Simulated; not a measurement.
## SiNH5: molecular dynamics (part 2 of 2)

Continued. System: SiNH5. Method: RKS CAM-B3LYP/def2-SVP. It belongs to a series of runs on one base structure; here: dynamics from the start.

**Output, continued**
```
md step   136: t =    68.00 fs  T =   179.4 K  F+E_penalty+E_count = -9444.99756647 eV  E_kin = 0.162324 eV  (23 SCF iters)
md step   137: t =    68.50 fs  T =   178.9 K  F+E_penalty+E_count = -9444.99548246 eV  E_kin = 0.161839 eV  (23 SCF iters)
md step   138: t =    69.00 fs  T =   170.1 K  F+E_penalty+E_count = -9444.98962433 eV  E_kin = 0.153899 eV  (22 SCF iters)
md step   139: t =    69.50 fs  T =   162.3 K  F+E_penalty+E_count = -9444.97919911 eV  E_kin = 0.146881 eV  (23 SCF iters)
md step   140: t =    70.00 fs  T =   151.1 K  F+E_penalty+E_count = -9444.96680861 eV  E_kin = 0.136762 eV  (23 SCF iters)
md step   141: t =    70.50 fs  T =   140.4 K  F+E_penalty+E_count = -9444.95820695 eV  E_kin = 0.127063 eV  (23 SCF iters)
md step   142: t =    71.00 fs  T =   137.4 K  F+E_penalty+E_count = -9444.95839339 eV  E_kin = 0.124361 eV  (23 SCF iters)
md step   143: t =    71.50 fs  T =   148.1 K  F+E_penalty+E_count = -9444.96866552 eV  E_kin = 0.133988 eV  (23 SCF iters)
md step   144: t =    72.00 fs  T =   170.6 K  F+E_penalty+E_count = -9444.98579880 eV  E_kin = 0.154349 eV  (22 SCF iters)
md step   145: t =    72.50 fs  T =   194.7 K  F+E_penalty+E_count = -9445.00391581 eV  E_kin = 0.176179 eV  (22 SCF iters)
md step   146: t =    73.00 fs  T =   216.6 K  F+E_penalty+E_count = -9445.01799391 eV  E_kin = 0.195951 eV  (23 SCF iters)
md step   147: t =    73.50 fs  T =   229.4 K  F+E_penalty+E_count = -9445.02630183 eV  E_kin = 0.207537 eV  (22 SCF iters)
md step   148: t =    74.00 fs  T =   229.9 K  F+E_penalty+E_count = -9445.02921802 eV  E_kin = 0.208054 eV  (24 SCF iters)
md step   149: t =    74.50 fs  T =   227.9 K  F+E_penalty+E_count = -9445.02822465 eV  E_kin = 0.206212 eV  (22 SCF iters)
these checks for a lower state are left out or cut short: starts, cluster_reference, orbital_swaps, neighbouring_geometries, increment
607 factors; integrals over basis functions are off by at most 6.4e-4 eV
234 factors; integrals over basis functions are off by at most 9.7e-7 eV
mean field -9445.02540449 eV, -347.0982815467 hartree, gradient 1.1e-5 eV, S^2 0.000000; 0 other end points of the search recorded, 0 dependent functions left out
the calculation of the forces begins
reference -9445.02551729 eV, -347.0982856922 hartree; 13, 13 occupied and 44, 44 virtual orbitals, 607 factors
607 factors; integrals over basis functions are off by at most 6.4e-4 eV
234 factors; integrals over basis functions are off by at most 9.7e-7 eV
mean field -9445.02540449 eV, -347.0982815467 hartree, gradient 1.1e-5 eV, S^2 0.000000; 1 other end points of the search recorded, 0 dependent functions left out
the calculation of the forces begins
reference -9445.02551729 eV, -347.0982856922 hartree; 13, 13 occupied and 44, 44 virtual orbitals, 607 factors
md step   150: t =    75.00 fs  T =   223.4 K  F+E_penalty+E_count = -9445.02540449 eV  E_kin = 0.202117 eV  (24 SCF iters)
```

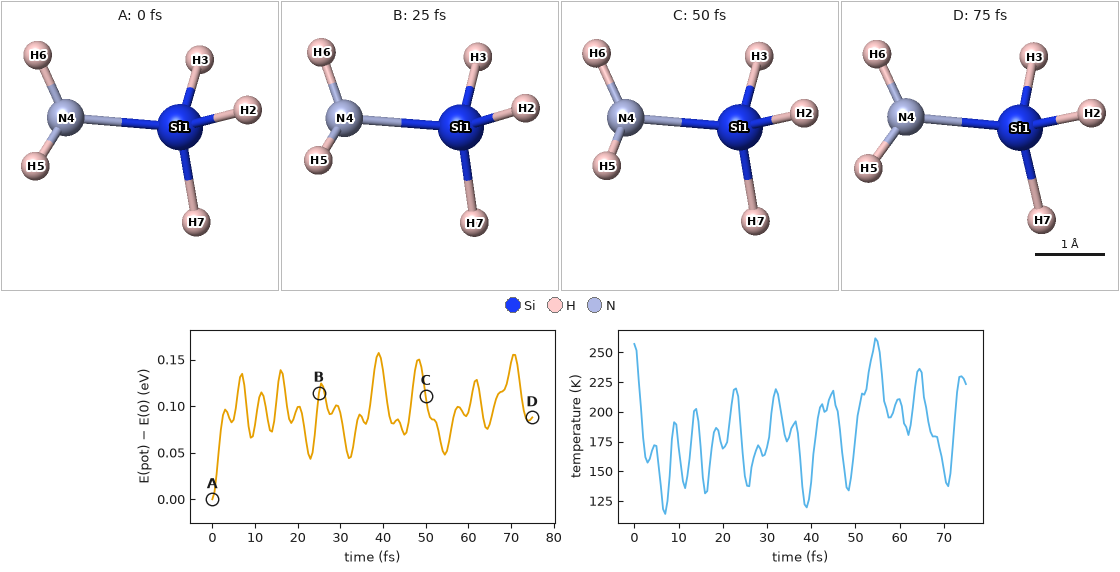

Fig. 1: Frames of the molecular dynamics (ball-and-stick, seen at a tilt) above the curves, on which the letters mark them. The trajectory kept here has 151 frames over 75 fs. The temperature starts at 257 K, ranges from 114 to 262 K and averages 193 K over the second half. The potential energy ends 0.088 eV above its first value. After an unweighted best fit of the last frame on the first, the root-mean-square displacement is 0.08 Å.

```
Total energy: -9445.02551729 eV, -347.0982856922 hartree
Atom 0 at     0.004186    -0.005393    -0.055810 Å, force     0.750978     0.468752     0.366560 eV/Å
Atom 1 at    -0.702345    -0.971951     0.827939 Å, force    -0.205416     0.078360     0.159254 eV/Å
Atom 2 at     1.175723     0.591050     0.725606 Å, force    -0.491697    -0.373686    -0.212576 eV/Å
Atom 3 at    -0.848528     1.369733    -0.658382 Å, force    -0.831553    -0.546527    -1.325375 eV/Å
Atom 4 at    -1.505779     1.335145    -1.478892 Å, force     0.925564     0.156893     1.387373 eV/Å
Atom 5 at    -0.933505     2.194150    -0.080928 Å, force    -0.164971     0.153485    -0.087085 eV/Å
Atom 6 at     0.530618    -0.859602    -1.144705 Å, force     0.017095     0.062724    -0.288151 eV/Å
Dipole moment:    -0.238031     0.198051    -0.081047 e Å
```

**Trajectory as extended XYZ (Å, eV, eV/Å), 14 of the 151 frames kept, from step=0 to step=150**
```
7
Properties=species:S:1:pos:R:3:forces:R:3 step=0 time_fs=0.0 energy=-9445.11334 temperature=257.1
Si   -0.0267    0.0473   -0.0244   -0.0014   0.0014   0.0020
H    -0.0334   -0.0092    1.4719    0.0017  -0.0017   0.0007
H     1.3991    0.0523   -0.4537   -0.0011   0.0009   0.0002
N    -0.8100    1.4116   -0.7392    0.0011  -0.0009  -0.0037
H    -1.8215    1.4827   -0.7340   -0.0010   0.0001   0.0003
H    -0.3825    2.3300   -0.6951    0.0007  -0.0002   0.0009
H    -0.7070   -1.1852   -0.5095    0.0000   0.0004  -0.0003
7
Properties=species:S:1:pos:R:3:forces:R:3 step=12 time_fs=6.0 energy=-9444.99754 temperature=137.7
Si   -0.0322    0.0504   -0.0289    0.7271  -0.4300   0.2374
H    -0.1193   -0.1019    1.4717    0.0521   0.1892  -0.1928
H     1.4273    0.1635   -0.4131   -0.3587  -0.0373   0.2189
N    -0.8138    1.4119   -0.7344    2.2015  -0.4781   0.2006
H    -1.7916    1.4245   -0.7642   -1.7498   0.6251  -0.0415
H    -0.3025    2.2807   -0.5799   -0.7154   0.0707  -0.2018
H    -0.5545   -1.2469   -0.5313   -0.1568   0.0604  -0.2208
7
Properties=species:S:1:pos:R:3:forces:R:3 step=23 time_fs=11.5 energy=-9444.99854 temperature=135.8
Si   -0.0299    0.0470   -0.0335   -0.0285  -0.9550   0.0454
H    -0.1784   -0.1427    1.4280   -0.0236   0.0695   0.3318
H     1.3854    0.2624   -0.3332    0.5604  -0.0304   0.0170
N    -0.8027    1.4004   -0.7278   -2.4077   0.6129  -0.3774
H    -1.8594    1.5115   -0.7911    1.9466  -0.2875   0.1750
H    -0.3793    2.2968   -0.5157   -0.0072   0.1345  -0.1014
H    -0.4634   -1.2829   -0.6042   -0.0401   0.4560  -0.0902
7
Properties=species:S:1:pos:R:3:forces:R:3 step=35 time_fs=17.5 energy=-9445.01351 temperature=169.7
Si   -0.0248    0.0332   -0.0351    0.7393   0.4606   0.3326
H    -0.2574   -0.1664    1.4382    0.0115  -0.0941  -0.1427
H     1.4515    0.3501   -0.2196   -0.4745  -0.2946   0.1160
N    -0.8100    1.4001   -0.7241    0.3614   0.5029  -0.0978
H    -1.7874    1.5589   -0.8014   -1.2434  -0.5633  -0.1459
H    -0.4686    2.3214   -0.4909    0.7043   0.1479   0.0731
H    -0.3952   -1.2120   -0.7326   -0.0985  -0.1594  -0.1352
7
Properties=species:S:1:pos:R:3:forces:R:3 step=46 time_fs=23.0 energy=-9445.06996 temperature=219.7
Si   -0.0142    0.0251   -0.0319   -0.4402   0.5524  -0.2701
H    -0.3330   -0.2139    1.4185    0.0023  -0.2225  -0.1807
H     1.4341    0.3530   -0.0952    0.0719  -0.1181  -0.0380
N    -0.8267    1.4131   -0.7228    0.3644   0.0557   0.3017
H    -1.8426    1.4562   -0.8194    0.3626   0.0474   0.0855
H    -0.4172    2.3193   -0.4638   -0.4531  -0.3748  -0.2096
H    -0.3552   -1.1667   -0.8777    0.0920   0.0600   0.3112
7
Properties=species:S:1:pos:R:3:forces:R:3 step=58 time_fs=29.0 energy=-9445.01246 temperature=162.9
Si   -0.0075    0.0229   -0.0338   -0.5638   0.5239  -0.5083
H    -0.4192   -0.3410    1.3525   -0.0445  -0.1091   0.0507
H     1.4458    0.3143    0.0248    0.0824   0.0726  -0.0818
N    -0.8367    1.4198   -0.7166   -0.8139  -1.6676   0.0697
H    -1.8817    1.3482   -0.8302    1.6450   0.5716   0.2323
H    -0.4477    2.3095   -0.4650   -0.3644   0.6783   0.0633
H    -0.2789   -1.1265   -0.9466    0.0591  -0.0696   0.1741
7
Properties=species:S:1:pos:R:3:forces:R:3 step=69 time_fs=34.5 energy=-9445.02227 temperature=175.0
Si   -0.0071    0.0280   -0.0372    0.1750   0.0204   0.3236
H    -0.5157   -0.4792    1.2981    0.1417   0.2531  -0.2052
H     1.4753    0.3104    0.1093   -0.5276   0.0637  -0.0772
N    -0.8334    1.4010   -0.7060    2.0047   0.5650   0.4673
H    -1.8022    1.3711   -0.8120   -2.1084  -0.3640  -0.3651
H    -0.6035    2.3660   -0.4629    0.3052  -0.3664   0.0484
H    -0.1946   -1.1122   -0.9566    0.0093  -0.1718  -0.1917
7
Properties=species:S:1:pos:R:3:forces:R:3 step=81 time_fs=40.5 energy=-9444.99185 temperature=164.5
Si   -0.0065    0.0313   -0.0394   -0.5211  -0.9654  -0.2582
H    -0.5972   -0.5583    1.1957    0.0296   0.1494   0.2633
H     1.3934    0.3476    0.1891    0.6049   0.2453   0.1294
N    -0.8222    1.3897   -0.6906   -1.9138   1.2278  -0.2577
H    -1.8534    1.3136   -0.8500    1.1745  -0.3115  -0.0001
H    -0.7110    2.3771   -0.4248    0.5487  -0.6851   0.0674
H    -0.1050   -1.1240   -1.0072    0.0771   0.3395   0.0559
7
Properties=species:S:1:pos:R:3:forces:R:3 step=92 time_fs=46.0 energy=-9445.03088 temperature=200.5
Si   -0.0080    0.0258   -0.0422    0.7037   0.0856   0.1635
H    -0.6658   -0.5834    1.1479    0.0922   0.0138   0.2301
H     1.4199    0.4382    0.2890   -0.5574  -0.1979  -0.0533
N    -0.8323    1.3954   -0.6804   -0.3274  -1.3101  -0.4513
H    -1.7960    1.1659   -0.9317    0.1799   0.7002   0.0127
H    -0.6651    2.3174   -0.3440   -0.1609   0.7762   0.2578
H    -0.0060   -1.0602   -1.0515    0.0699  -0.0679  -0.1596
7
Properties=species:S:1:pos:R:3:forces:R:3 step=104 time_fs=52.0 energy=-9445.02777 temperature=214.4
Si   -0.0041    0.0202   -0.0422   -0.2473  -0.0792   0.0897
H    -0.7003   -0.6081    1.1463    0.2442  -0.0363  -0.2332
H     1.3313    0.4879    0.3910    0.1695  -0.0287   0.0621
N    -0.8435    1.3878   -0.6778    2.0149   0.3335   0.8318
H    -1.7409    1.2027   -1.0258   -1.6874   0.2685  -0.5838
H    -0.6764    2.2993   -0.2399   -0.5088  -0.4108  -0.3617
H     0.1137   -0.9938   -1.1352    0.0148  -0.0468   0.1950
7
Properties=species:S:1:pos:R:3:forces:R:3 step=115 time_fs=57.5 energy=-9445.01402 temperature=195.2
Si   -0.0008    0.0139   -0.0430   -0.1740   0.0024  -0.3028
H    -0.6744   -0.6606    1.0874   -0.1412  -0.3385   0.1627
H     1.2669    0.5311    0.5010    0.3265   0.0546   0.0137
N    -0.8388    1.3748   -0.6741   -2.0086   1.1202  -0.8004
H    -1.7895    1.3766   -1.1471    1.7154  -0.4948   0.7199
H    -0.7941    2.2730   -0.1872    0.2822  -0.3336  -0.0132
H     0.2264   -0.9555   -1.1606   -0.0002  -0.0104   0.2199
7
Properties=species:S:1:pos:R:3:forces:R:3 step=127 time_fs=63.5 energy=-9445.02593 temperature=220.6
Si    0.0006    0.0079   -0.0476    0.3389   0.2490   0.7013
H    -0.6704   -0.8186    1.0448    0.1020   0.2946  -0.3738
H     1.2692    0.5923    0.5969   -0.6262  -0.3459  -0.3635
N    -0.8499    1.3763   -0.6760    0.5091  -0.4979   0.1206
H    -1.6641    1.4249   -1.2518   -0.5415  -0.4537  -0.5033
H    -0.8267    2.1967   -0.1148    0.1604   0.8759   0.6001
H     0.3391   -0.9287   -1.1366    0.0573  -0.1219  -0.1815
7
Properties=species:S:1:pos:R:3:forces:R:3 step=138 time_fs=69.0 energy=-9444.98962 temperature=170.1
Si    0.0036    0.0035   -0.0490   -0.4111  -0.4588  -0.8351
H    -0.6493   -0.9089    0.9375   -0.2457   0.1384   0.0590
H     1.1576    0.5705    0.6105    0.7287   0.2890   0.4568
N    -0.8555    1.3800   -0.6736    0.7985  -0.0162   1.1670
H    -1.5737    1.3505   -1.3808   -0.2427   0.2630   0.1207
H    -0.8178    2.1894   -0.0242   -0.4949  -0.5576  -1.0509
H     0.4491   -0.9380   -1.1416   -0.1329   0.3422   0.0824
7
Properties=species:S:1:pos:R:3:forces:R:3 step=150 time_fs=75.0 energy=-9445.02540 temperature=223.4
Si    0.0042   -0.0054   -0.0558    0.7510   0.4688   0.3666
H    -0.7023   -0.9720    0.8279   -0.2054   0.0784   0.1593
H     1.1757    0.5910    0.7256   -0.4917  -0.3737  -0.2126
N    -0.8485    1.3697   -0.6584   -0.8316  -0.5465  -1.3254
H    -1.5058    1.3351   -1.4789    0.9256   0.1569   1.3874
H    -0.9335    2.1942   -0.0809   -0.1650   0.1535  -0.0871
H     0.5306   -0.8596   -1.1447    0.0171   0.0627  -0.2882
```

The run was set up as follows.

**Input file**
```yaml
crystal:
  periodic: [false, false, false]
  atoms:
    - { symbol: Si, position_ang: [-0.026733, 0.047302, -0.02441] }
    - { symbol: H, position_ang: [-0.033403, -0.009241, 1.471944] }
    - { symbol: H, position_ang: [1.399106, 0.052288, -0.453667] }
    - { symbol: "N", position_ang: [-0.809996, 1.411587, -0.739157] }
    - { symbol: H, position_ang: [-1.821477, 1.482721, -0.734019] }
    - { symbol: H, position_ang: [-0.382549, 2.330038, -0.695084] }
    - { symbol: H, position_ang: [-0.707049, -1.185195, -0.509506] }
basis:
  gaussian: { orbitals: def2-SVP }
hamiltonian:
  xc: cam_b3lyp
md:
  timestep: 0.5
  n_steps: 150
  ensemble: nvt_langevin
  temperature: 300.0
  initial_velocities: maxwell_boltzmann
  seed: 733700
  friction: 0.001
```

Run as:
```bash
dft run input.yaml --threads 1 --pin off --max-ram 2048MiB --backend cpu --events-out ev --progress --plain --runs-dir out
```

**Summary**

```json
{"quantity": "outcome", "value": "finished"}
{"quantity": "mean temperature over the second half", "value": "193 K"}
{"quantity": "trajectory", "value": "150 steps, 75 fs"}
{"quantity": "ensemble", "value": "nvt_langevin"}
{"quantity": "temperature in the input", "value": "300.0 K"}
{"quantity": "time step", "value": "0.5 fs"}
{"quantity": "potential energy (last step)", "value": "−9445.0255 eV"}
{"quantity": "mean-field energy (last step)", "value": "−9445.0255 eV"}
{"quantity": "largest force (length of the vector) (last step)", "value": "1.675 eV/Å"}
{"quantity": "hardware", "value": "1 thread of Intel Xeon @ 2.50GHz (Skylake/Cascade Lake), 32 GiB of memory available, shared host"}
{"quantity": "wall time", "value": "4.2 min"}
{"quantity": "peak memory", "value": "0.13 GiB"}
```

So short a trajectory is not equilibrated. The logged temperature at the start can lie below the typed one, since it is counted over all degrees of freedom. The mean temperature stays far from the 300 K of the thermostat over the second half: the run isn't equilibrated.
